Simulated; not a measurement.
**NaCoCl3 (cubic perovskite) (Pm-3m): Hubbard U and Hund's J by constrained RPA**

How strongly is the local Coulomb interaction screened in NaCoCl3 (cubic perovskite) (Pm-3m)?

Calculated with an electronic-structure code; non-magnetic PBE, then constrained RPA, plane waves, PAW.

The structure was built from a prototype and need not be the compound's stable phase.

## (1) Starting point

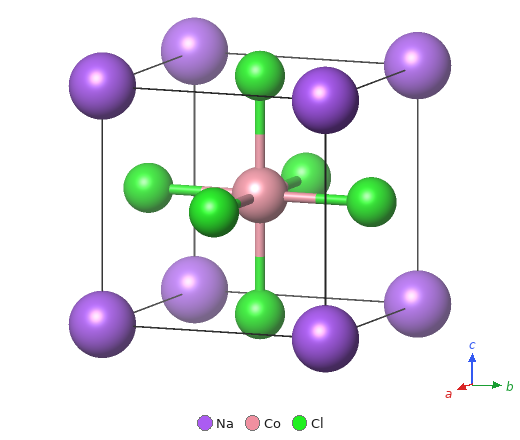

The starting structure, seen slightly off an axis (sodium purple, cobalt pink, chlorine green). Some periodic images of atoms are drawn too.

The structure was relaxed with PBE. The structure type comes from a generator and need not be one that this composition takes. The structure was generated from a model, not taken from a measurement. The runs that relaxed it are not among those shown. The program's search for lower electronic states was switched off, so nothing shows that the state found is the lowest. The default PAW set here is soft_2. Its files were made with PBE.

## (2) PBE bands and orbital weights

This step: DFT, PBE, plane waves, PAW.

Input file input.yaml:

```yaml
crystal:
  lattice:
    - [0.0, -4.67260051, 0.0]
    - [0.0, 0.0, 4.67260051]
    - [-4.67260051, 0.0, 0.0]
  atoms:
    - { symbol: Na, position: [0.0, 0.0, 0.0] }
    - { symbol: Co, position: [0.5, 0.5, 0.5] }
    - { symbol: Cl, position: [0.5, 0.5, 0.0] }
    - { symbol: Cl, position: [0.5, 0.0, 0.5] }
    - { symbol: Cl, position: [0.0, 0.5, 0.5] }
kpoints:
  mp_grid: { grid: [6, 6, 6] }
  band_path:
    path:
      - [[0.0, 0.0, 0.0], [0.0, 0.5, 0.0], [0.5, 0.5, 0.0], [0.0, 0.0, 0.0], [0.5, 0.5, 0.5], [0.0, 0.5, 0.0]]
      - [[0.5, 0.5, 0.5], [0.5, 0.5, 0.0]]
    npoints: 10
hamiltonian:
  xc: pbe
scf:
  occupations: { method: gaussian, width: 0.08 }
  n_extra_bands: 19
  max_iter: 150
  lower_state_search: "off"
output:
  eigenvalues: true
  forces: true
  stress: true
  fatbands: true
  write_density: true
  write_potential: true
  elf: true
  volumetric_format: npy
```

Started as:

```sh
$ dft run input.yaml --threads 4 --pin off --max-ram 9216MiB --backend cpu --events-out ev --progress --plain --runs-dir out
```

Numbers of over 12 decimals in the logs are rounded to 6 here.

Log:

```text
scf.n_extra_bands = 19 over 24 filled bands (N_el = 47.0): the run solves 43 bands
Engine: dft, aarch64-unknown-linux-gnu
Pseudopotentials: kind: paw
Pseudopotential: Na, paw, valence charge 9, recommended cutoff 420 eV (normal), Na.paw
Pseudopotential: Co, paw, valence charge 17, recommended cutoff 420 eV (normal), Co.paw
Pseudopotential: Cl, paw, valence charge 7, recommended cutoff 420 eV (normal), Cl.paw
Functional definition: PBE
  parameter kappa = 0.804
  parameter beta = 0.066725
  exchange = pbe_x(kappa = kappa, mu = beta*pi^2/3)
  correlation = pbe_c(beta = beta)
Crystal: 5 atoms, lattice volume = 102.018 Å³
Basis set: ecut = 420 eV, 1935 PW (Γ), exchange–correlation on 64×64×64 points (8 copies of the dense FFT grid, shifted against one another)
Bands: 43, of which v1, the nominal top of the filled ones, is band 24 counted from 1 (23 counted from 0)
Symmetry: 48 space group operations
Space group: Pm-3m (ITA 221), of the structure as read, at distance tolerance 4.7e-5 Å
k-points: 20 of 216
Non-local potential: Na, projectors of the file, l = 0: 3, l = 1: 2, l = 2: 1
Non-local potential: Co, projectors of the file, l = 0: 3, l = 1: 2, l = 2: 3, l = 3: 1
Non-local potential: Cl, projectors of the file, l = 0: 2, l = 1: 2, l = 2: 2
PAW form: soft (Blöchl's): semilocal exchange-correlation on the pseudo side does not see the compensation charge
PAW one-centre angular grid: Na, 110 points (default); XC on 64 Gauss nodes
PAW one-centre angular grid: Co, 590 points (default); XC on 64 Gauss nodes
PAW one-centre angular grid: Cl, 110 points (default); XC on 64 Gauss nodes
Initial density: superposition of atomic densities (neutral atoms: chi_scale 0, normalization atom), corrected by the library's trained network
Initial wavefunctions: pseudopotential atomic-orbital guess
Functional: x = pbe(κ = 0.804, μ = 0.219515), c = pbe(β = 0.066725)
SCF iter   1: F=—  HF=-9855.248912 eV  |F-HF|=—  |Δ(HF+E_count)|=         —  Δρ=9.54e-3  dr2=1.83e-2  ethr=1.77e-3  ⟨swp⟩=5.3  Hψ=3636  notcnv=0  defer=193
preconditioner: auto → LDOS  [insulator: Δε(μ)=0.134 eV  Ē_g=14.766 eV  σ=0.080 eV  W_gap=0.63  n_scr=26 (ndim 8)  ℏωp=20.5 eV  f_vac=0.095  D(μ)=2.56/eV (n_scr^D=18)  ε∞_Penn≈2.9  β→1.0]
SCF iter   2: F=—  HF=-9855.247288 eV  |F-HF|=—  |Δ(HF+E_count)|=   1.62e-3  Δρ=3.06e-3  dr2=5.04e-3  ethr=3.90e-5  ⟨swp⟩=2.5  Hψ=1350  notcnv=0  defer=221
SCF iter   3: F=—  HF=-9855.246604 eV  |F-HF|=—  |Δ(HF+E_count)|=   6.84e-4  Δρ=1.19e-3  dr2=6.51e-4  ethr=1.07e-5  ⟨swp⟩=2.0  Hψ=1119  notcnv=0  defer=221
SCF iter   4: F=—  HF=-9855.246338 eV  |F-HF|=—  |Δ(HF+E_count)|=   2.66e-4  Δρ=4.46e-4  dr2=1.82e-4  ethr=1.38e-6  ⟨swp⟩=2.0  Hψ=1089  notcnv=0  defer=221
SCF iter   5: F=—  HF=-9855.246330 eV  |F-HF|=—  |Δ(HF+E_count)|=   7.48e-6  Δρ=3.84e-4  dr2=9.24e-5  ethr=3.88e-7  ⟨swp⟩=1.0  Hψ=612  notcnv=0  defer=221
SCF iter   6: F=—  HF=-9855.246036 eV  |F-HF|=—  |Δ(HF+E_count)|=   2.95e-4  Δρ=5.72e-5  dr2=1.53e-6  ethr=1.96e-7  ⟨swp⟩=2.0  Hψ=685  notcnv=0  defer=221
SCF iter   7: F=-9855.246036 eV  HF=-9855.246036 eV  |F-HF|=1.80e-7  |Δ(HF+E_count)|=   2.54e-7  Δρ=1.16e-5  dr2=2.55e-8  ethr=2.13e-10  ⟨swp⟩=14.7  Hψ=6803  notcnv=0
SCF 1 converged in 7 iterations: F = -9855.246036 eV  dr2 = 2.55e-8
  greatest PAW one-centre occupation: 1.001 electrons in one spin orbital (limit 2), on the Co atom at site 1 (counted from 0), in its partial waves of l = 1
NSCF: frozen V_eff on 62 k-points
SCF converged after 7 iterations
Free energy (F): -9855.246036 eV
Harris-Foulkes:  -9855.246036 eV  (|F-HF|=1.80e-7)
Internal energy: -9855.237055 eV  (E = F + TS)
E sigma→0 (E₀):  -9855.241546 eV
Entropy (-TS):   -0.008981 eV (-1.796 meV/atom)
Fermi energy:    5.353593 eV
--- Per-component energies (eV) ---
  E_band       = -689.971752
  E_kinetic    = 1054.640918
  E_local      = -6634.879228  (includes V_loc(G=0)·N_el)
  E_nonlocal   = 665.040956
  E_hartree    = 2684.921415
  E_xc         = -517.245113
  E_vxc        = -618.628989  (∫ρ·V_xc dr)
  E_paw        = -3760.621395  (= ΣΔE_a)
  E_vpaw       = -525.993359  (= ΣTr[D̂ρ^β])
  E_aug_tail   = 0.000303  (compensation charges beyond the density's cutoff)
  E_ewald      = -3347.094911
  E_smearing   = -0.008981  (= −TS)
  E_closure    = -0.000000  (closes the sum)
  Σ components = -9855.246036   (vs F -9855.246036, Δ=0.00e0)
--- Forces (eV/Å), atoms counted from 1 ---
  atom   1  Na     0.00000000    -0.00000000    -0.00000000
  atom   2  Co    -0.00000000     0.00000000     0.00000000
  atom   3  Cl    -0.00000000    -0.00000000    -0.00000000
  atom   4  Cl    -0.00000000     0.00000000    -0.00000000
  atom   5  Cl    -0.00000000     0.00000000     0.00000000
  max |Σ_I F_I| component: 2.46e-28 eV/Å
--- Stress (GPa, compression-positive) ---
        0.075099       0.000000       0.000000
        0.000000       0.075099       0.000000
        0.000000       0.000000       0.075099
  P = ⅓ Tr σ = 0.0751 GPa (0.751 kbar)
--- Band table (eV; the first three rows and the last of 20) ---
  k-point 0: bands = [... 20 lower, 4.3509, 4.3509, 4.3509, 4.7559, 4.7559, 8.1323, 8.9877, 12.0946, ... 15 higher]
  k-point 1: bands = [... 20 lower, 4.3542, 4.6345, 4.6345, 4.7568, 5.1340, 8.4906, 9.5413, 12.0712, ... 15 higher]
  k-point 2: bands = [... 20 lower, 4.3606, 4.7584, 5.0150, 5.0150, 5.5189, 9.4602, 10.9254, 11.6924, ... 15 higher]
  k-point 19: bands = [... 20 lower, 5.2579, 5.2579, 5.2579, 7.4263, 7.4263, 8.9263, 11.7725, 11.7725, ... 15 higher]
```

Run time: 3.8 s. Hardware: 4 threads of Arm Neoverse V2, shared host; peak memory 0.46 GiB.

Numbers from this step:

```
pressure : 0.07510 GPa
```

Electronic bands along the path, in eV, zero at the Fermi level:

```tsv
point	band 21	band 22	band 23	band 24	band 25	band 26	band 27	band 28
Γ	-1.00	-1.00	-1.00	-0.60	-0.60	2.78	3.63	6.74
X	-0.99	-0.59	-0.19	-0.19	0.28	5.24	5.43	6.72
M	-0.28	-0.19	-0.19	-0.12	2.06	5.58	6.88	7.39
Γ	-1.00	-1.00	-1.00	-0.60	-0.60	2.78	3.63	6.74
R	-0.10	-0.10	-0.10	2.07	2.07	3.57	6.42	6.42
X	-0.99	-0.59	-0.19	-0.19	0.28	5.24	5.43	6.72
jump to R	-0.10	-0.10	-0.10	2.07	2.07	3.57	6.42	6.42
M	-0.28	-0.19	-0.19	-0.12	2.06	5.58	6.88	7.39
```

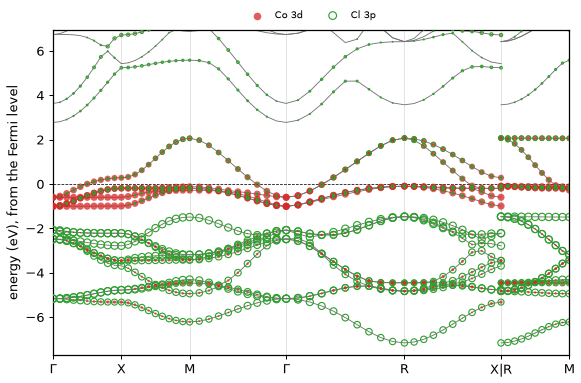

Electronic bands along the path; dots are coloured as in the legend, and their area grows with the weight.

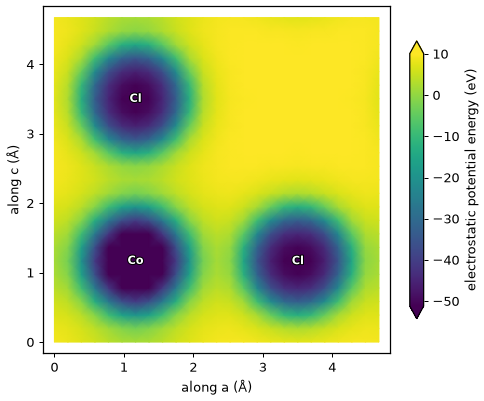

Electrostatic potential energy in the ac plane at fractional y = 0.500, with atoms of Co and Cl within 0.2 Å of it. With pseudopotentials it is smooth inside the atoms' cores, unlike the true potential. The map starts off the cell's origin, so that atoms lie inside it.

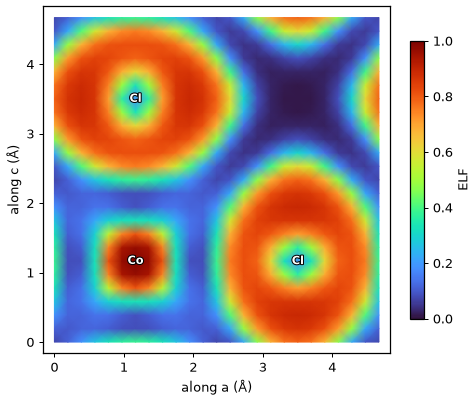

ELF in the ac plane at fractional y = 0.500, with atoms of Co and Cl within 0.2 Å of it. It is the smooth field of the valence electrons, not physical close to the nuclei. The map starts off the cell's origin, so that atoms lie inside it.

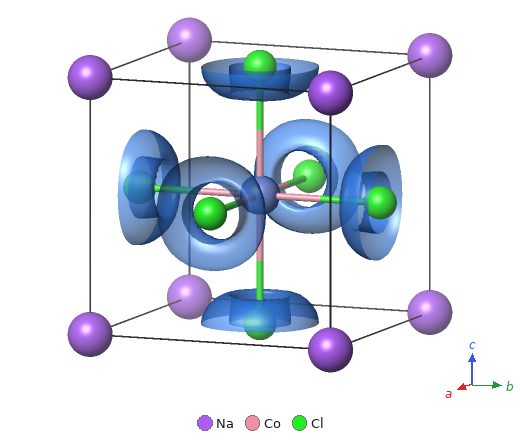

Surface of ELF = 0.85.

## (3) Constrained RPA: Co d, bands v4 to c1, 4×4×4 mesh, medium accuracy

Constrained RPA screens the interaction with every transition except those inside the target bands, which a later many-body model would treat itself.

This step: constrained RPA on PBE, plane waves, PAW.

input.yaml, the sections that differ from step 2:

```yaml
kpoints:
  mp_grid: { grid: [6, 6, 6] }
output:
  crpa:
    kmesh: [4, 4, 4]
    target_bands: [v4, c1]
    projections: [{ species: Co, l: d, shell: 3 }]
  local_orbitals:
    kmesh: [8, 8, 8]
    orbitals: [{ species: Co, l: d, shell: 3 }]
    window: { bands: [v4, c1] }
    seedname: lo
# crystal, hamiltonian, scf: as in step 2
```

Log:

```text
[...]
Crystal: 5 atoms, lattice volume = 102.018 Å³
Basis set: ecut = 420 eV, 1935 PW (Γ)
Bands: 43, of which v1, the nominal top of the filled ones, is band 24 counted from 1 (23 counted from 0)
Symmetry: 48 space group operations
[...]
k-points: 20 of 216
[...]
SCF iter   1: F=—  HF=-9855.248839 eV  |F-HF|=—  |Δ(HF+E_count)|=         —  Δρ=9.54e-3  dr2=1.83e-2  ethr=1.77e-3  ⟨swp⟩=5.3  Hψ=3636  notcnv=0  defer=193
[...]
SCF iter   7: F=-9855.246253 eV  HF=-9855.246253 eV  |F-HF|=1.42e-7  |Δ(HF+E_count)|=   2.32e-7  Δρ=9.79e-6  dr2=1.51e-8  ethr=2.13e-10  ⟨swp⟩=9.3  Hψ=4532  notcnv=0
SCF 1 converged in 7 iterations: F = -9855.246253 eV  dr2 = 1.51e-8
[...]
NSCF: frozen V_eff on 38 k-points
[...]
cRPA screening: q 1/64
cRPA screening: q 2/64
cRPA screening: q 8/64 (q-point 3)
cRPA screening: q 11/64 (q-point 6)
cRPA screening: q 23/64 (q-point 7)
cRPA screening: q 35/64 (q-point 11)
cRPA screening: q 38/64 (q-point 22)
cRPA screening: q 46/64 (q-point 23)
cRPA screening: q 58/64 (q-point 27)
cRPA screening: q 64/64 (q-point 43)
SCF converged after 7 iterations
Free energy (F): -9855.246253 eV
[...]
Internal energy: -9855.237277 eV  (E = F + TS)
E sigma→0 (E₀):  -9855.241765 eV
Entropy (-TS):   -0.008976 eV (-1.795 meV/atom)
Fermi energy:    5.353525 eV
[...]
--- Band table (eV; the first three rows and the last of 20) ---
  k-point 0: bands = [... 20 lower, 4.3508, 4.3508, 4.3508, 4.7559, 4.7559, 8.1321, 8.9880, 12.0946, ... 15 higher]
  k-point 1: bands = [... 20 lower, 4.3540, 4.6343, 4.6343, 4.7568, 5.1340, 8.4904, 9.5416, 12.0711, ... 15 higher]
  k-point 2: bands = [... 20 lower, 4.3605, 4.7584, 5.0149, 5.0149, 5.5189, 9.4599, 10.9256, 11.6922, ... 15 higher]
  k-point 19: bands = [... 20 lower, 5.2578, 5.2578, 5.2578, 7.4260, 7.4260, 8.9258, 11.7726, 11.7726, ... 15 higher]
--- cRPA (band scheme, projected local orbitals): target bands 21..25 (1-based), 5 Wannier function(s), 4×4×4 mesh, 50 bands' worth read of 55 solved, ecut_chi 136.0 eV, v(q+G=0) probe_charge, pair densities all_electron ---
  bands read: the sum over 50 bands ends inside a degenerate multiplet in 5 slots, whose members it reads at an even weight; the widest, k=0: bands 50 to 52 (counted from 1) at 1/3 each
  χ-basis size per q: N_G = 358..384
  window electrons = 7.0000, filled by tetrahedron_uncorrected; constrained ε̄⁻¹(q = 0, 0) head = 0.303248; min gauge Gram eig = 0.5957
  Kanamori averages over each shell's own Wannier functions (sites counted from 0, functions from 1):
    Site 1, 3D, 5 of 5 d orbitals (Wannier functions 1, 2, 3, 4, 5; wannier90's mr 1, 2, 3, 4, 5):
      screened: U = 4.5786 eV, U' = 3.5580 eV, J = 0.5053 eV
      screened d-shell averages: U_bar = F0 = 3.7621 eV, J_bar = 0.7094 eV
      screened, to within: U = 4.6e-3 eV, U' = 4.6e-3 eV, J = 6.7e-4 eV
      screened d-shell averages, to within: U_bar = 3.5e-3 eV, J_bar = 9.4e-4 eV
      bare: V = 19.3372 eV, V' = 18.0093 eV, J = 0.6330 eV
      bare d-shell averages: V_bar = F0 = 18.2749 eV, J_bar = 0.8985 eV
  Hermiticity witness max|P − P†| over intra, direct and exchange elements: 1.24e-14 eV (screened), 3.43e-19 eV (bare)
  Reality witness max|Im| over intra, direct and exchange elements: 6.01e-18 eV (screened), 3.17e-17 eV (bare)
```

It took 2 min on 4 threads; peak memory 0.71 GiB; 7.7 min of CPU time.

Numbers from this step:

- U: 4.579 eV
- U prime (inter-orbital): 3.558 eV
- J: 0.5053 eV
- bare V: 19.34 eV
- bare J: 0.6330 eV
- stated bound on U: 0.004517 eV
- U over bare V: 0.2368
- electrons in the window: 7.000
- head of the constrained inverse dielectric matrix: 0.3032
- least eigenvalue of the projection's overlap: 0.5957
- target functions: 5
- bands in the sums: 50
- r.m.s. miss of the model bands: 8.06e-4 eV
- width of the target bands: 3.075 eV
- weight of the projected orbitals in the window: 0.8249

On the Co d shell, screening brings the on-site interaction from 19.3 eV down to U = 4.58 eV.

Kanamori averages over each shell's functions. Crpa shells, by row:

```tsv
site	element	shell	orbitals	U (eV)	U' (eV)	J (eV)	bare V (eV)	bare V' (eV)	bare J (eV)	bound on U (eV)
2	Co	3D	5	4.579	3.558	0.5053	19.34	18.01	0.633	0.004517
```

Density-density elements U_iijj, eV. U matrix, by row:

```tsv
orbital	Co2 dz2	Co2 dxz	Co2 dyz	Co2 dx2-y2	Co2 dxy
Co2 dz2	4.206	3.698	3.698	3.114	3.311
Co2 dxz	3.698	4.827	3.684	3.44	3.684
Co2 dyz	3.698	3.684	4.827	3.44	3.684
Co2 dx2-y2	3.114	3.44	3.44	4.206	3.826
Co2 dxy	3.311	3.684	3.684	3.826	4.827
```

Exchange elements U_ijji, eV. J matrix, by row:

```tsv
orbital	Co2 dz2	Co2 dxz	Co2 dyz	Co2 dx2-y2	Co2 dxy
Co2 dz2	-	0.399	0.399	0.546	0.593
Co2 dxz	0.399	-	0.576	0.528	0.576
Co2 dyz	0.399	0.576	-	0.528	0.576
Co2 dx2-y2	0.546	0.528	0.528	-	0.334
Co2 dxy	0.593	0.576	0.576	0.334	-
```

Projected local orbitals of the target window. The electronic bands at the labelled points (eV, zero at the Fermi level; # counts the bands kept):

```tsv
point	#1	#2	#3	#4	#5
Γ	-1.00	-1.00	-1.00	-0.60	-0.60
X	-0.99	-0.59	-0.19	-0.19	0.28
M	-0.28	-0.19	-0.19	-0.12	2.06
Γ	-1.00	-1.00	-1.00	-0.60	-0.60
R	-0.10	-0.10	-0.10	2.07	2.07
X	-0.99	-0.59	-0.19	-0.19	0.28
jump to R	-0.10	-0.10	-0.10	2.07	2.07
M	-0.28	-0.19	-0.19	-0.12	2.06
```

The same for Kohn-Sham, solved directly:

```tsv
point	#1	#2	#3	#4	#5
Γ	-1.00	-1.00	-1.00	-0.60	-0.60
X	-0.99	-0.59	-0.19	-0.19	0.28
M	-0.28	-0.19	-0.19	-0.12	2.06
Γ	-1.00	-1.00	-1.00	-0.60	-0.60
R	-0.10	-0.10	-0.10	2.07	2.07
X	-0.99	-0.59	-0.19	-0.19	0.28
R	-0.10	-0.10	-0.10	2.07	2.07
M	-0.28	-0.19	-0.19	-0.12	2.06
```

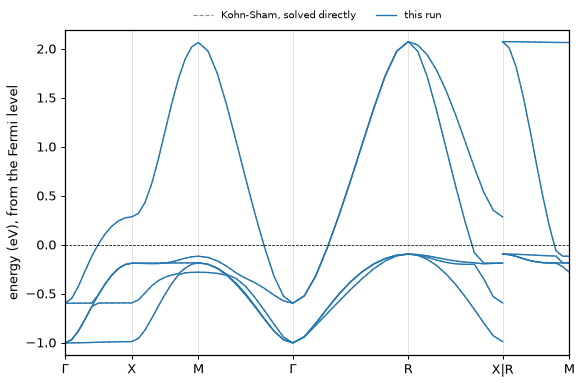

Electronic bands along the path; dashed: Kohn-Sham, solved directly.

Onsite levels, by row:

```tsv
orbital	level less Fermi level (eV)
Co2 dz2	0.5382
Co2 dxz	-0.3642
Co2 dyz	-0.3642
Co2 dx2-y2	0.5382
Co2 dxy	-0.3642
```

Largest distinct elements between sites. Hoppings, by row:

```tsv
from	to	cell	distance (Å)	t (eV)
Co2 dz2	Co2 dz2	0 1 0	4.673	-0.4229
Co2 dx2-y2	Co2 dx2-y2	1 0 0	4.673	-0.3188
Co2 dz2	Co2 dx2-y2	-1 0 0	4.673	-0.1802
Co2 dz2	Co2 dz2	0 0 1	4.673	-0.1107
Co2 dxy	Co2 dxy	0 0 -1	4.673	-0.0957
Co2 dx2-y2	Co2 dx2-y2	1 0 -1	6.608	0.0704
Co2 dz2	Co2 dz2	0 -1 1	6.608	0.0466
Co2 dyz	Co2 dyz	-1 -1 0	6.608	-0.0445
Co2 dx2-y2	Co2 dz2	-1 1 0	6.608	0.0411
Co2 dz2	Co2 dz2	0 -2 0	9.345	-0.0309
Co2 dz2	Co2 dz2	1 0 -1	6.608	-0.0245
Co2 dx2-y2	Co2 dx2-y2	0 0 2	9.345	-0.0231
```

(Part 1 of 2 ends here.)

[Paths, hosts, dates, memory and timing lines, banners, echoed tables and standing remarks are left out of the program output.]

[Logs are printed without paths, hosts, clocks, repeated set-up lines and the standing remarks that a program may print on its own settings, such as how far it seeks lower states.]

[Runs of the session that timed out or met a known fault of the program may be left out.]

[Hosts, paths, dates, database ids (printed as entryN), source tags and the programs' standing remarks are cut or masked in the printed files.]
